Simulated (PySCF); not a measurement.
# diethylsilane (C4H12Si): runs on many settings

Which settings matter for diethylsilane (C4H12Si) (`CC[SiH2]CC`)?

Computed with PySCF 2.14.0, with density-fitted response routines of our own, on a single molecule in the gas phase. Atoms are numbered from 0 throughout.

1 further run of the same task is left out (set aside as unsound or not needed).

### Step 1. The molecule as given

17 atoms, charge 0, multiplicity 1; geometry from: GFN2-xTB.

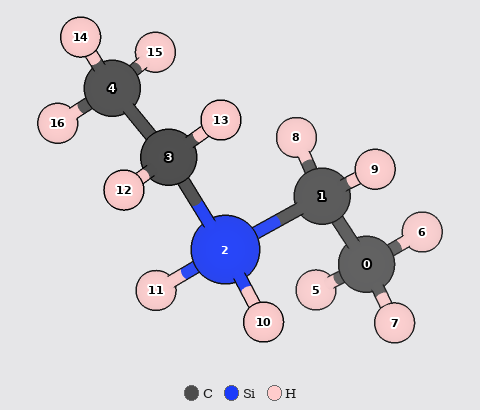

The starting geometry (carbon dark grey, silicon blue, hydrogen pink), atoms numbered.

### Step 2. Spin-spin couplings: wB97X-D/6-31++G**

Job settings and geometry (Å):

```
{"job": {"kind": "j", "xc": "wB97X-D", "basis": "6-31++G**", "scf": {"guess": "atom", "level_shift": 0.3}}, "charge": 0, "multiplicity": 1}
C      2.663497     0.103818    -0.166206
C      1.265956     0.338751     0.394375
Si    -0.007196    -0.932622    -0.230792
C     -1.739838    -0.477733     0.418968
C     -2.317260     0.776569    -0.228985
H      2.657579     0.180534    -1.250855
H      3.369817     0.835854     0.223087
H      3.020037    -0.888675     0.098977
H      0.949835     1.350939     0.134567
H      1.313490     0.302916     1.484975
H      0.363725    -2.270609     0.252748
H     -0.028178    -0.943253    -1.700547
H     -2.420752    -1.311073     0.241682
H     -1.707398    -0.334699     1.500426
H     -3.309403     0.996891     0.163438
H     -1.681207     1.638661    -0.039986
H     -2.399702     0.645760    -1.305782
```

Level: wB97X-D/6-31++G** indirect spin-spin coupling, non-relativistic, gas phase.

Started as:

```bash
> OMP_NUM_THREADS=1 python probes_run.py task.json out
```

One launch serves the whole session: the jobs run in the order shown.

Log:

```text
final grid: 121224 points
cycle   1  E = -448.9576709621  dE =  1.312e+00  |g| = 6.762e-01  |ddm| = 3.768e+00
cycle   2  E = -449.0707732563  dE = -1.131e-01  |g| = 2.576e-01  |ddm| = 1.023e+00
cycle   3  E = -449.0905646229  dE = -1.979e-02  |g| = 5.493e-02  |ddm| = 3.204e-01
cycle   4  E = -449.0925212471  dE = -1.957e-03  |g| = 1.856e-02  |ddm| = 2.120e-01
cycle   5  E = -449.0927901841  dE = -2.689e-04  |g| = 7.024e-03  |ddm| = 8.496e-02
cycle   6  E = -449.0928297077  dE = -3.952e-05  |g| = 2.607e-03  |ddm| = 3.237e-02
cycle   7  E = -449.0928356253  dE = -5.918e-06  |g| = 9.625e-04  |ddm| = 1.365e-02
cycle   8  E = -449.0928365351  dE = -9.099e-07  |g| = 3.610e-04  |ddm| = 6.781e-03
cycle   9  E = -449.0928366720  dE = -1.369e-07  |g| = 1.391e-04  |ddm| = 3.201e-03
cycle  10  E = -449.0928366931  dE = -2.108e-08  |g| = 5.567e-05  |ddm| = 1.488e-03
cycle  11  E = -449.0928366965  dE = -3.450e-09  |g| = 2.242e-05  |ddm| = 7.059e-04
cycle  12  E = -449.0928366971  dE = -5.859e-10  |g| = 8.941e-06  |ddm| = 3.331e-04
level shift removed, Fock matrix diagonalised once more
converged SCF energy = -449.0928366971

Indirect spin-spin couplings (Hz)
  i      j    bonds     total        FC       PSO       DSO        SD
  0 C    1 C    1     41.243    40.894     0.174     0.176         -
  0 C    2 Si   2      0.314     0.111     0.145     0.001     0.057
  0 C    3 C    3      2.820     2.889    -0.012    -0.057         -
  0 C    5 H    1    130.358   128.680     1.042     0.635         -
  0 C    6 H    1    131.410   129.771     1.036     0.602         -
  0 C    7 H    1    130.006   128.320     1.050     0.636         -
  0 C    8 H    2     -3.816    -3.928     0.287    -0.175         -
  0 C    9 H    2     -3.729    -3.846     0.300    -0.182         -
  0 C   10 H    3      0.633     0.653     0.028    -0.048         -
  0 C   11 H    3      1.047     1.044     0.016    -0.013         -
  0 C   12 H    4      0.362     0.500     0.142    -0.279         -
  0 C   13 H    4     -0.275    -0.187     0.099    -0.187         -
  1 C    2 Si   1    -49.594   -49.671     1.396    -0.089    -1.230
  1 C    3 C    2      2.254     2.324    -0.070    -0.000         -
  1 C    4 C    3      0.137     0.137    -0.005     0.004         -
  1 C    5 H    2     -2.276    -2.424     0.312    -0.164         -
  1 C    6 H    2     -2.878    -2.977     0.310    -0.212         -
  1 C    7 H    2     -2.215    -2.355     0.306    -0.166         -
  1 C    8 H    1    128.580   126.426     1.284     0.870         -
  1 C    9 H    1    129.140   126.992     1.288     0.860         -
  1 C   10 H    2      3.241     3.450    -0.031    -0.179         -
  1 C   11 H    2      3.229     3.426    -0.015    -0.182         -
  1 C   12 H    3      4.134     4.353     0.139    -0.358         -
  1 C   13 H    3      0.738     0.684    -0.016     0.070         -
  1 C   14 H    4     -0.305    -0.234     0.130    -0.201         -
  1 C   15 H    4      0.177     0.073    -0.135     0.240         -
  2 Si   3 C    1    -48.430   -48.328     1.258    -0.088    -1.273
  2 Si   4 C    2      0.502     0.313     0.132     0.002     0.056
  2 Si   5 H    3     -2.509    -2.571     0.037    -0.013     0.039
  2 Si   6 H    3    -12.731   -12.744    -0.205     0.274    -0.057
  2 Si   7 H    3     -2.476    -2.536     0.039    -0.019     0.040
  2 Si   8 H    2      4.047     3.929     0.177     0.089    -0.147
  2 Si   9 H    2      3.711     3.546     0.209     0.089    -0.133
  2 Si  10 H    1   -153.858  -153.967     0.854    -0.258    -0.486
  2 Si  11 H    1   -156.495  -156.624     0.878    -0.271    -0.478
  2 Si  12 H    2      4.647     4.504     0.197     0.096    -0.150
  2 Si  13 H    2      3.642     3.526     0.163     0.095    -0.142
  2 Si  14 H    3    -12.746   -12.769    -0.197     0.275    -0.055
  2 Si  15 H    3     -2.172    -2.270     0.063    -0.010     0.044
  2 Si  16 H    3     -2.765    -2.819     0.030    -0.015     0.039
  3 C    4 C    1     41.381    41.045     0.160     0.177         -
  3 C    6 H    4      1.401     1.507     0.124    -0.230         -
  3 C    8 H    3      0.153     0.153    -0.040     0.040         -
  3 C    9 H    3      0.076     0.072    -0.016     0.020         -
  3 C   10 H    2      3.944     4.154    -0.030    -0.179         -
  3 C   11 H    2      2.843     3.036    -0.015    -0.178         -
  3 C   12 H    1    128.450   126.303     1.312     0.835         -
  3 C   13 H    1    128.951   126.809     1.292     0.849         -
  3 C   14 H    2     -2.940    -3.045     0.315    -0.211         -
  3 C   15 H    2     -2.263    -2.407     0.300    -0.156         -
  3 C   16 H    2     -2.340    -2.485     0.307    -0.162         -
  4 C    8 H    4      0.255     0.187    -0.106     0.175         -
  4 C   10 H    3      4.855     5.120     0.128    -0.393         -
  4 C   11 H    3      1.688     1.662     0.013     0.013         -
  4 C   12 H    2     -3.663    -3.766     0.291    -0.189         -
  4 C   13 H    2     -3.764    -3.876     0.292    -0.180         -
  4 C   14 H    1    132.554   130.913     1.034     0.607         -
  4 C   15 H    1    129.968   128.264     1.047     0.658         -
  4 C   16 H    1    130.589   128.914     1.031     0.643         -
  5 H    6 H    2    -13.268   -12.739     2.164    -2.694         -
  5 H    7 H    2    -13.422   -12.973     2.131    -2.580         -
  5 H    8 H    3      3.056     3.059     0.432    -0.435         -
  5 H    9 H    3     12.467    13.319     1.964    -2.816         -
  5 H   10 H    4     -0.469    -0.118     0.279    -0.630         -
  5 H   11 H    4      0.551     0.042    -0.572     1.081         -
  5 H   12 H    5     -0.523    -0.037     0.467    -0.953         -
  5 H   13 H    5     -0.413     0.027     0.520    -0.959         -
  5 H   14 H    6     -0.272     0.002     0.466    -0.741         -
  6 H    7 H    2    -13.254   -12.723     2.169    -2.700         -
  6 H    8 H    3      3.881     3.926     0.387    -0.432         -
  6 H    9 H    3      3.987     4.026     0.388    -0.427         -
  6 H   10 H    4     -0.814    -0.380     0.742    -1.176         -
  6 H   11 H    4     -0.737    -0.310     0.756    -1.183         -
  6 H   13 H    5     -0.375    -0.128     0.432    -0.678         -
  6 H   14 H    6     -0.171     0.079     0.500    -0.750         -
  6 H   16 H    6     -0.229     0.005     0.405    -0.638         -
  7 H    8 H    3     12.641    13.491     1.953    -2.802         -
  7 H    9 H    3      2.847     2.872     0.475    -0.499         -
  7 H   10 H    4      0.454     0.007    -0.515     0.962         -
  7 H   11 H    4     -0.334    -0.116     0.161    -0.379         -
  7 H   12 H    5     -0.482    -0.023     0.412    -0.871         -
  7 H   13 H    5     -0.315    -0.008     0.302    -0.608         -
  7 H   14 H    6     -0.245     0.091     0.548    -0.884         -
  7 H   15 H    6     -0.217     0.049     0.402    -0.669         -
  7 H   16 H    6     -0.334    -0.004     0.392    -0.722         -
  8 H    9 H    2    -14.577   -14.564     1.905    -1.919         -
  8 H   10 H    3      6.029     7.408     0.936    -2.315         -
  8 H   11 H    3      0.064     0.380     0.165    -0.480         -
  8 H   12 H    4     -0.908    -0.328     0.765    -1.345         -
  8 H   15 H    5      0.892     0.075    -1.482     2.298         -
  9 H   10 H    3      0.939     1.125     0.086    -0.272         -
  9 H   11 H    3      5.753     7.155     0.933    -2.335         -
  9 H   12 H    4     -0.715    -0.220     0.618    -1.114         -
  9 H   13 H    4      0.429     0.037    -0.617     1.009         -
  9 H   14 H    5     -0.159     0.080     0.479    -0.717         -
  9 H   15 H    5      0.174     0.058    -0.161     0.276         -
  9 H   16 H    5     -0.397    -0.009     0.591    -0.979         -
 10 H   11 H    2      3.298     4.788     0.384    -1.873         -
 10 H   12 H    3      1.334     1.426     0.001    -0.092         -
 10 H   13 H    3     -0.431    -0.099     0.194    -0.526         -
 10 H   14 H    4      1.631     2.288     0.730    -1.387         -
 10 H   15 H    4     -1.123    -0.098     0.557    -1.582         -
 10 H   16 H    4     -0.717     0.180     0.449    -1.346         -
 11 H   12 H    3     -0.326     0.043     0.227    -0.596         -
 11 H   13 H    3      5.537     6.920     0.944    -2.326         -
 11 H   14 H    4     -0.666    -0.258     0.763    -1.171         -
 11 H   15 H    4     -0.268    -0.119     0.121    -0.270         -
 11 H   16 H    4      0.620     0.046    -0.628     1.203         -
 12 H   13 H    2    -14.862   -14.817     1.980    -2.025         -
 12 H   14 H    3      4.169     4.222     0.418    -0.471         -
 12 H   15 H    3     12.980    13.832     1.956    -2.808         -
 12 H   16 H    3      2.903     2.923     0.473    -0.493         -
 13 H   14 H    3      3.736     3.783     0.395    -0.442         -
 13 H   15 H    3      2.979     2.991     0.437    -0.449         -
 13 H   16 H    3     12.248    13.100     1.958    -2.810         -
 14 H   15 H    2    -13.437   -12.932     2.117    -2.622         -
 14 H   16 H    2    -13.291   -12.767     2.146    -2.670         -
 15 H   16 H    2    -13.232   -12.799     2.085    -2.519         -
```

It took 96 s on 1 thread, shared host.

This basis has no tight s functions, so the Fermi-contact terms are rough.

A choice of the couplings up to four bonds, sorted by the number of bonds, with means over like pairs; isotopes 13C, 1H, 29Si:

```
   pair  bonds  J (Hz)  Fermi contact (Hz)
Si2–H10      1  -155.2              -155.3
  C0–H5      1   130.8               129.1
  C1–H8      1   128.8               126.6
 C1–Si2      1   -49.0               -49.0
  C0–C1      1    41.3                41.0
  H8–H9      2   -14.7               -14.7
  H5–H6      2   -13.3               -12.8
 Si2–H8      2     4.0                 3.9
  C0–H8      2    -3.7                -3.9
 C1–H10      2     3.3                 3.5
H10–H11      2     3.3                 4.8
  C1–H5      2    -2.5                -2.6
  C1–C3      2     2.3                 2.3
  H5–H8      3     6.5                 6.8
 Si2–H5      3    -5.9                -6.0
 H8–H10      3     2.8                 3.6
 C0–H10      3     2.1                 2.1
 H8–H11      3     2.0                 2.5
  C0–C3      3     1.5                 1.5
 C1–H12      3     1.3                 1.3
```

Where two rows join the same classes of atoms, they are the two kinds of pair (J and J′ of an AA′XX′ pattern), each a mean over its own pairs alone.

The spin-dipole term was solved for some atoms only; pairs without it lack that part.

[end of part 1 of 2]
